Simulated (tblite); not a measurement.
# SnH2O2F2 (SMILES [OH][Sn]([OH])([F])[F]) at GFN2-xTB

Aim: the vertical ionisation energy of SnH2O2F2 at GFN2-xTB, from 2 runs. 

The calculation is run with tblite 0.8.0.

24 further runs of the same task are left out: 24 set aside as unsound or not needed.

### 1 Starting point

The species is SnH2O2F2 (7 atoms), meant as a singlet with charge 0. As SMILES, `[OH][Sn]([OH])([F])[F]`. The shape comes from GFN2-xTB, which is rough for such elements, and wasn't checked as a minimum. This is one conformer, not always the lowest.

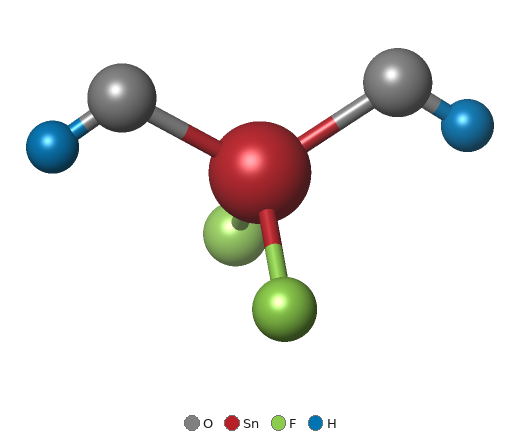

Viewed from a chosen angle; oxygen grey, tin red, fluorine green, hydrogen blue.

### 2 Energy and gradient at GFN2-xTB

Contents of xtb_job.py:

```python
import json
import numpy as np
from tblite.interface import Calculator

symbols = ["O", "Sn", "O", "F", "F", "H", "H"]
numbers = np.array([8, 50, 8, 9, 9, 1, 1])
positions = np.array([
    [-1.288360, 0.763950, 1.050720],
    [-0.015460, -0.020760, -0.061910],
    [1.691770, -0.258740, 0.646970],
    [-0.663240, -1.695640, -0.661100],
    [0.109990, 0.997920, -1.652960],
    [-2.145600, 0.900860, 0.632420],
    [2.310890, -0.687580, 0.045860],
]) / 0.529177210903

xtb = Calculator("GFN2-xTB", numbers, positions, charge=0, uhf=0)
xtb.set("verbosity", 0)
xtb.set("accuracy", 0.1)
xtb.add("spin-polarization", 1.0)
sp = xtb.singlepoint()

print(f"Energy: {sp.get('energy') * 2625.4996:.8f} kJ/mol")
eps = np.atleast_2d(sp.get("orbital-energies")) * 27.211386
occ = np.atleast_2d(sp.get("orbital-occupations"))
filled = occ.sum(axis=0) if eps.shape[0] == 1 else occ[0]
homo = np.nonzero(filled > 0.5)[0].max()
print(f"HOMO {eps[0, homo]:.4f} eV")
if homo + 1 < eps.shape[1]:
    print(f"LUMO {eps[0, homo + 1]:.4f} eV, gap {eps[0, homo + 1] - eps[0, homo]:.4f} eV")
mu = sp.get("dipole") * 2.541746
print(f"|mu|: {np.linalg.norm(mu):.4f} D, components " + " ".join(f"{c:.4f}" for c in mu))
q = sp.get("charges")
g = sp.get("gradient")
print("atom     charge      dE/dx        dE/dy        dE/dz   (Eh/bohr)")
for i, s in enumerate(symbols):
    print(f"{s:<2}{i + 1:<3} {q[i]:9.4f} {g[i, 0]:12.7f} {g[i, 1]:12.7f} {g[i, 2]:12.7f}")
print(f"gradient norm {np.linalg.norm(g):.6f} Eh/bohr")
out = {k: np.asarray(sp.get(k)).tolist() for k in ("energy", "gradient", "charges", "dipole", "orbital-energies", "orbital-occupations")}
out.update(symbols=symbols, positions=(positions * 0.529177210903).tolist())
json.dump(out, open("results.json", "w"))
```

Launch:

```
$ python xtb_job.py
```

Log:

```text
Energy: -54488.91039452 kJ/mol
HOMO -13.7982 eV
LUMO -8.4510 eV, gap 5.3472 eV
|mu|: 0.5341 D, components 0.1266 0.1702 0.4902
atom     charge      dE/dx        dE/dy        dE/dz   (Eh/bohr)
O 1     -0.3955   -0.0000086    0.0000133    0.0000230
Sn2      0.6089    0.0000356   -0.0000083    0.0000064
O 3     -0.3954    0.0000094   -0.0000063    0.0000198
F 4     -0.2632   -0.0000131   -0.0000138   -0.0000036
F 5     -0.2637    0.0000006    0.0000067   -0.0000095
H 6      0.3545   -0.0000204    0.0000011   -0.0000152
H 7      0.3545   -0.0000034    0.0000074   -0.0000209
gradient norm 0.000066 Eh/bohr
```

It took 0.37 s on 1 thread of Intel Xeon at 2.50GHz (Skylake/Cascade Lake), shared host.

### 3 The doublet cation, same level

Contents of job.py:

```python
import json
import numpy as np
from ase import Atoms
from tblite.ase import TBLite
from ase.units import Debye

system = Atoms(
    symbols=["O", "Sn", "O", "F", "F", "H", "H"],
    positions=[
        [-1.288360, 0.763950, 1.050720],
        [-0.015460, -0.020760, -0.061910],
        [1.691770, -0.258740, 0.646970],
        [-0.663240, -1.695640, -0.661100],
        [0.109990, 0.997920, -1.652960],
        [-2.145600, 0.900860, 0.632420],
        [2.310890, -0.687580, 0.045860],
    ],
)
start = system.get_positions()

system.calc = TBLite(
    method="GFN2-xTB",
    charge=1,
    multiplicity=2,
    accuracy=0.1,
    spin_polarization=1.0,
)
print(f"E: {system.get_potential_energy():.6f} eV")
print(f"Dipole: {np.linalg.norm(system.get_dipole_moment()) / Debye:.4f} D")
print("Charges:", np.round(system.get_charges(), 4))
print("Forces (eV/angstrom):")
for a, F in zip(system, system.get_forces()):
    print(f"{a.symbol:<2} {F[0]:11.6f} {F[1]:11.6f} {F[2]:11.6f}")
json.dump(dict(energy=system.get_potential_energy(), forces=system.get_forces().tolist(), dipole=system.get_dipole_moment().tolist(), charges=system.get_charges().tolist(),
               symbols=system.get_chemical_symbols(), start=start.tolist(), final=system.positions.tolist()), open("results.json", "w"))
```

Launch:

```
$ python job.py
```

Log:

```text
------------------------------------------------------------
  cycle        total energy    energy error   density error
------------------------------------------------------------
      1     -19.90582278941  -1.9950405E+01   1.7501715E-01
      2     -19.75390803993   1.5191475E-01   1.7446511E-01
      3     -20.01882183011  -2.6491379E-01   1.1124512E-01
      4     -19.96598130673   5.2840523E-02   1.4728102E-01
      5     -20.01868000325  -5.2698697E-02   1.2402135E-01
      6     -19.97619400413   4.2485999E-02   1.2359792E-01
      7     -20.07617883809  -9.9984834E-02   7.1300938E-02
      8     -20.08374843298  -7.5695949E-03   6.8535986E-02
      9     -20.09859454411  -1.4846111E-02   5.0791770E-02
     10     -20.09388466362   4.7098805E-03   5.5125432E-02
     11     -20.12420309605  -3.0318432E-02   1.6370570E-02
     12     -20.11978887372   4.4142223E-03   2.2037700E-02
     13     -20.08445744707   3.5331427E-02   6.1134721E-02
     14     -20.07807665864   6.3807884E-03   6.4165442E-02
     15     -20.11670140794  -3.8624749E-02   2.8612637E-02
     16     -20.12473203868  -8.0306307E-03   7.4011108E-03
     17     -20.12477815834  -4.6119660E-05   5.3158331E-03
     18     -20.12489008889  -1.1193055E-04   1.3377329E-03
     19     -20.12451746430   3.7262459E-04   5.7819448E-03
     20     -20.12467319332  -1.5572902E-04   4.5030549E-03
     21     -20.12485184831  -1.7865498E-04   2.3421145E-03
     22     -20.12487330106  -2.1452754E-05   2.2828994E-03
     23     -20.12487828594  -4.9848751E-06   1.3406854E-03
     24     -20.12488383311  -5.5471724E-06   1.0333062E-03
     25     -20.12489263529  -8.8021780E-06   2.7888017E-04
     26     -20.12489294916  -3.1387400E-07   1.1189885E-04
     27     -20.12489295473  -5.5632654E-09   8.4346145E-05
     28     -20.12489292418   3.0550133E-08   8.7181539E-05
     29     -20.12489292150   2.6718148E-09   7.9434674E-05
     30     -20.12489293978  -1.8272370E-08   6.3720843E-05
     31     -20.12489297382  -3.4048661E-08   2.6619454E-05
     32     -20.12489298021  -6.3827130E-09   7.8184307E-06
     33     -20.12489298081  -6.0502714E-10   9.9111458E-07
------------------------------------------------------------

 total:                                   0.030 sec
E: -547.626232 eV
Dipole: 0.4860 D
Charges: [-0.2055  0.6357 -0.2055 -0.046  -0.0468  0.4341  0.4341]
Forces (eV/angstrom):
O     0.507341   -0.182495   -0.036425
Sn    0.197928    0.250217    0.830889
O    -0.497030    0.192437    0.090916
F    -0.174105   -0.438597   -0.171362
F     0.030656    0.257183   -0.428018
H    -0.805921    0.244979   -0.043629
H     0.741130   -0.323723   -0.242370
```

Wall time 0.39 s (1 thread of Intel Xeon at 2.50GHz (Skylake/Cascade Lake), shared host).

### 4 What came out

At GFN2-xTB:

```
                                          quantity         value
                    singlet SnH2O2F2: total energy  -20.75373 Eh
                   singlet SnH2O2F2: dipole moment        0.53 D
                     singlet SnH2O2F2: HOMO energy     -13.80 eV
                     singlet SnH2O2F2: LUMO energy      -8.45 eV
                   singlet SnH2O2F2: HOMO–LUMO gap       5.35 eV
        singlet SnH2O2F2: largest force on an atom    0.002 eV/Å
                      doublet cation: total energy  -20.12489 Eh
          doublet cation: largest force on an atom    0.890 eV/Å
vertical ionisation energy (to the doublet cation)     17.112 eV
```

What this shows: The vertical ionisation energy comes to 17.11 eV (1651 kJ/mol). xTB total energies overstate such differences by several eV unless an empirical shift is taken off; none is applied here. Mulliken charges (doublet cation) run from -0.21 on O3 to +0.64 on Sn2.
